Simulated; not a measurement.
# The crystal structure of CdCl₂

CdCl₂, cubic, space group Fm3̄m (No. 225), with a = 6.369 Å. This is the relaxed structure, by LDA.

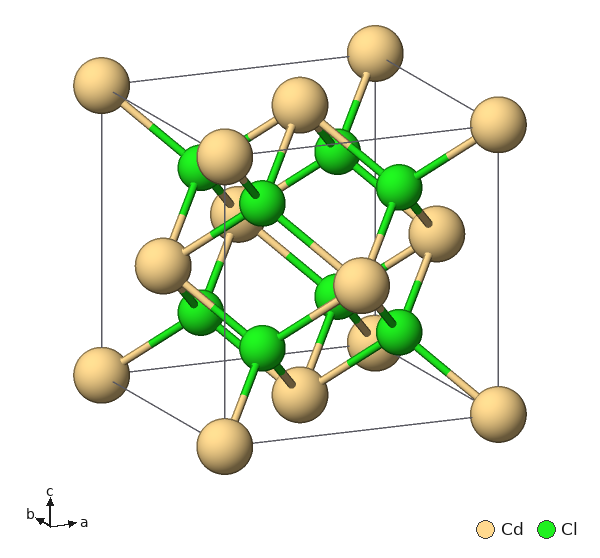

The picture shows more atoms than one cell owns: a corner is shared by eight cells, an edge by four and a face by two. That gives:

```
element        place  drawn  share of each  atoms
     Cd  at a corner      8            1/8      1
     Cd    on a face      6            1/2      3
     Cl       inside      8              1      8
```

So the cell holds 4 Cd and 8 Cl, which is four formula units of CdCl₂.

Its volume is 258.41 Å³ and the atoms in it weigh 733.26 u, so the density is 733.26 × 1.6605 / 258.41 = 4.71 g/cm³.

The structure was constructed for the calculation and doesn't come from an experiment.

The run (cell relaxation, LDA, CdCl2, 3 atoms, k-mesh 6×6×6, cutoff 420 eV) took 0.77 s on 4 threads of Intel Xeon Platinum 8488C (Sapphire Rapids), shared host.
